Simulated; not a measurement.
# What relaxation does to 57SiO₂–27Al₂O₃–16BaO (mol %) glass

A 57SiO₂–27Al₂O₃–16BaO (mol %) glass at 2.89 g/cm³. The cell comes from a melt at 4000 K, run with the pair potential of Pedone and co-workers (2006) and cooled to 300 K at 25 K/ps. After that the atoms were relaxed with PBE in the fixed cell. The plots compare the cell that the potential left with the relaxed one, as smoothed shares.

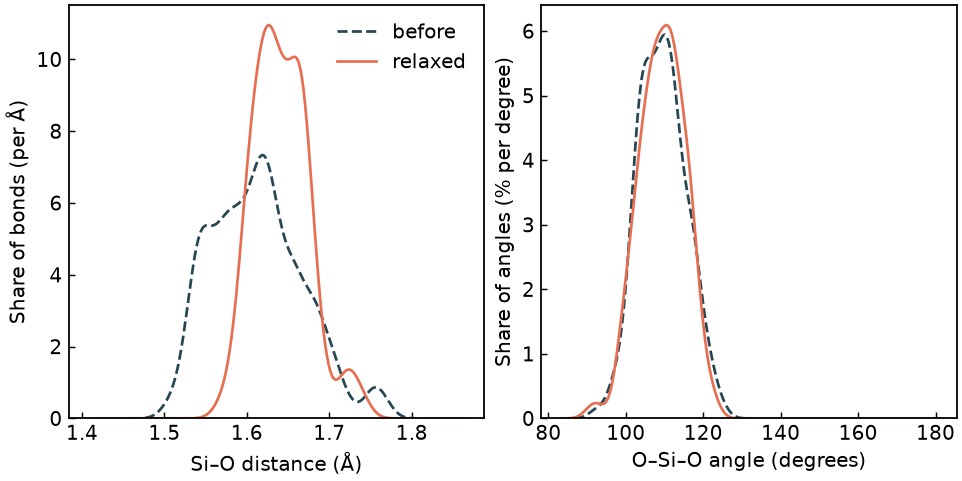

The mean Si–O bond goes from 1.613 to 1.642 Å, and its spread from 0.055 to 0.033 Å. The O–Si–O angles average 109.3° before and 109.3° after, with standard deviations of 6.0° and 5.8°. The relaxation frees 82 meV per atom; the start was a snapshot at 300 K, so about 39 meV of it is heat, and part of the first spread is thermal motion. No Si atom changes its number of O neighbours.

Unless a measurement is named, the values are calculated.

What the underlying runs cost (PBE, Ba7Al24Si25O93, 149 atoms, k-mesh 1×1×1, cutoff 420 eV), all on 8 threads of AMD EPYC 7B13 (Zen 3), shared host:

| run | wall time |
| --- | --- |
| SCF | 19 s |
| relaxation of atoms | 5 min |
